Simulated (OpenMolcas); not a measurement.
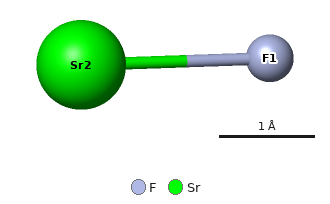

The structure (ball-and-stick view, seen at a tilt; atoms are numbered from 1 in the order of the input). Sticks mark near contacts.

# Single-point calculation of SrF (part 1 of 2)

SrF, multiplicity 2, computed with CASPT2/ANO-R1, sfX2C (OpenMolcas 26.06).

The geometry comes from this level: PBE0-D4/def2-TZVP.

Input:
```
&GATEWAY
COORD
2
bohr
F      0.00000000     0.00000000    -0.13101471
Sr     0.00000000     0.00000000     3.80279037
BASIS
ANO-R1
GROUP
NoSym
RICD
&SEWARD
&RASSCF
FILEORB
$CurrDir/step2.RasOrb
SPIN
2
NACTEL
5 0 0
INACTIVE
21
RAS2
3
ORBLISTING
Nothing
ORBAPPEAR
Compact
&CASPT2
IMAGINARY
0.2
```

Launch command:
```bash
export MOLCAS_MEM=1860
pymolcas step3.input > step3.log
```

The program's output:
```
--- Start Module: gateway ---

                                              &GATEWAY

                       available to each process: 1.9 GB of memory, 1 thread

++    Symmetry information:
      ---------------------

                    Character Table for C1

                             E
                    a        1  x, y, xy, Rz, z, xz, Ry, yz, Rx, I
--

++    Basis set information:
      ----------------------

      Basis set label: F.ANO-R...3S2P1D.

      Electronic valence basis set:
      ------------------
      Associated Effective Charge   9.000000 au
      Associated Actual Charge      9.000000 au
      Nuclear Model: Finite nucleus - Gaussian distribution
        Gaussian exponent, Xi/bohr**(-2):  5.35469E+08

      Shell  nPrim  nBasis  Cartesian Spherical Contaminant
         s      13       3        X
         p       8       2        X
         d       4       1                 X

      Basis set label: SR.ANO-R...5S4P2D.

      Electronic valence basis set:
      ------------------
      Associated Effective Charge  38.000000 au
      Associated Actual Charge     38.000000 au
      Nuclear Model: Finite nucleus - Gaussian distribution
        Gaussian exponent, Xi/bohr**(-2):  2.28394E+08

      Shell  nPrim  nBasis  Cartesian Spherical Contaminant
         s      22       5        X
         p      15       4        X
         d      10       2                 X
--

++    Molecular structure info:
      -------------------------

                    ************************************************
                    **** Cartesian Coordinates / bohr, angstrom ****
                    ************************************************

     Center  Label                x              y              z                     x              y              z
        1      F1               0.000000       0.000000      -0.131015              0.000000       0.000000      -0.069330
        2      SR2              0.000000       0.000000       3.802790              0.000000       0.000000       2.012350
--

            Nuclear Potential Energy             86.93872549 au

--- Stop Module: gateway /rc=_RC_ALL_IS_WELL_ ---
--- Module gateway spent 1 second ---

--- Start Module: seward ---

                                              &SEWARD

                       available to each process: 1.9 GB of memory, 1 thread

               SEWARD will generate:
                  Multipole Moment integrals up to order  2
                  Kinetic Energy integrals
                  Nuclear Attraction integrals (finite nuclei - Gaussian type)
                  One-Electron Hamiltonian integrals
                  Velocity integrals
                  Relativistic X2C integrals
                  Orbital angular momentum around (  0.0000   0.0000   3.1037 )
                  Velocity quadrupole around (  0.0000   0.0000   3.1037 )
                  Atomic mean-field integrals
                  RI decomposed two-electron repulsion integrals stored Cholesky style
                   - acCD auxiliary basis
                   - CD Threshold:   1.00E-04

                   Integrals are discarded if absolute value <: 1.00E-14
                   Integral cutoff threshold is set to       <: 1.00E-16

            Nuclear Potential Energy             86.93872549 au

      Basis set specifications :
      Symmetry species         a
      Basis functions           41

--- Stop Module: seward /rc=_RC_ALL_IS_WELL_ ---
--- Module seward spent 1 second ---

--- Start Module: rasscf ---

                                              &RASSCF

                       available to each process: 1.9 GB of memory, 1 thread

      Header of the ONEINT file:
      --------------------------

      OrdInt status: non-squared

      Cartesian coordinates in angstrom:
      -----------------------------------------------------
      No.  Label        X            Y            Z
      -----------------------------------------------------
       1   F1         0.00000000   0.00000000  -0.06933000
       2   SR2        0.00000000   0.00000000   2.01235000
      -----------------------------------------------------
      Nuclear repulsion energy =   86.93872549

++    Wave function specifications:
      -----------------------------

      Number of closed shell electrons          42
      Number of electrons in active shells       5
      Max number of holes in RAS1 space          0
      Max nr of electrons in RAS3 space          0
      Number of inactive orbitals               21
      Number of active orbitals                  3
      Number of secondary orbitals              17
      Spin quantum number                      0.5
      State symmetry                             1
--

++    Orbital specifications:
      -----------------------

      Symmetry species                           1
                                                 a
      Frozen orbitals                            0
      Inactive orbitals                         21
      Active orbitals                            3
      RAS1 orbitals                              0
      RAS2 orbitals                              3
      RAS3 orbitals                              0
      Secondary orbitals                        17
      Deleted orbitals                           0
      Number of basis functions                 41
--

++    CI expansion specifications:
      ----------------------------

      Number of CSFs                             3
      Number of determinants                     3
      Number of root(s) required                 1
      Root chosen for geometry opt.              1
      CI root used                               1

      highest root included in the CI            1
      max. size of the explicit Hamiltonian      3
--

++    Optimization specifications:
      ----------------------------

      RASSCF algorithm: LK RI/DF
      Maximum number of macro iterations       200
      Maximum number of SX iterations          100
      Threshold for RASSCF energy            1.000E-08
      Threshold for max MO rotation          1.000E-01
      Threshold for max BLB element          1.000E-04
      Level shift parameter                  5.000E-01
      Make Quasi-Newton update
--

      The MO-coefficients are taken from the file:
      step2.RasOrb
      Title: RASSCF average (pseudo-natural) orbitals

      Total molecular charge    0.00

      ************************************************************************************************************************
      *                                            Wave function control section                                             *
      ************************************************************************************************************************

                                         RASSCF iterations: Energy and convergence statistics
                                         ----------------------------------------------------

          iter iter root      energy       change     param      element    value   shift minimum  type update hh:mm:ss
 Nr of preliminary CI iterations:   1
 ###############################################################################
 ###    WARNING: Problems in orbital optimization.                           ###
 ###############################################################################
  Warning: In symmetry  1, orbital p=  22 has diagonal density matrix element D(p,p) close to two. (2 - D(p,p))=  0.000000E+00
  Warning: In symmetry  1, orbital p=  24 has diagonal density matrix element D(p,p) close to two. (2 - D(p,p))=  0.000000E+00
      Total energies have been shifted. Add                -3000.00 au
        1   1    3    1  -276.94285406    0.00E+00   5.33E-07   24  27 1 -1.27E-06   0.50   0.00    SX    NO    0:00:00
 ###############################################################################
 ###    WARNING: Problems in orbital optimization.                           ###
 ###############################################################################
  Warning: In symmetry  1, orbital p=  22 has diagonal density matrix element D(p,p) close to two. (2 - D(p,p))=  1.998401E-15
  Warning: In symmetry  1, orbital p=  24 has diagonal density matrix element D(p,p) close to two. (2 - D(p,p))=  9.325873E-15
        2   1    3    1  -276.94285406   -5.41E-10  -3.47E-07   24  27 1 -8.16E-07   0.50   0.00    SX    NO    0:00:00
 ###############################################################################
 ###    WARNING: Problems in orbital optimization.                           ###
 ###############################################################################
  Warning: In symmetry  1, orbital p=  22 has diagonal density matrix element D(p,p) close to two. (2 - D(p,p))=  3.996803E-15
  Warning: In symmetry  1, orbital p=  24 has diagonal density matrix element D(p,p) close to two. (2 - D(p,p))=  2.531308E-14
        3   1    2    1  -276.94285406    5.28E-10   2.27E-07   24  27 1 -5.27E-07   0.50   0.00    SX    NO    0:00:00
 ###############################################################################
 ###    WARNING: Problems in orbital optimization.                           ###
 ###############################################################################
  Warning: In symmetry  1, orbital p=  22 has diagonal density matrix element D(p,p) close to two. (2 - D(p,p))=  6.439294E-15
  Warning: In symmetry  1, orbital p=  24 has diagonal density matrix element D(p,p) close to two. (2 - D(p,p))=  3.996803E-14
        4   1    2    1  -276.94285406   -9.09E-13   1.45E-07   24  27 1 -3.16E-07   0.50   0.00    SX    NO    0:00:00
      Convergence after  4 iterations
        5   1    2    1  -276.94285406   -6.37E-12   1.45E-07   24  27 1 -2.02E-07   0.50   0.00    SX    NO    0:00:00

      ************************************************************************************************************************
                                                      Wave function printout:
                       occupation of active orbitals, and spin coupling of open shells (u,d: Spin up or down)
      ************************************************************************************************************************

      Note: transformation to natural orbitals
      has been made, which may change the order of the CSFs.

      printout of CI-coefficients larger than  0.05 for root  1
      energy=   -3276.942854
      conf/sym  111     Coeff  Weight
             2  2u2  -1.00000 1.00000

      Natural orbitals and occupation numbers for root  1
      sym 1:   2.000000   1.000000   2.000000

      ************************************************************************************************************************
      *                                                    Final results                                                     *
      ************************************************************************************************************************
```

Time and hardware: the OpenMolcas run behind this (2 atoms in its input) took 4.2 s on one thread of Intel Xeon 6975P-C (Granite Rapids). The host was shared, so the time is rough.
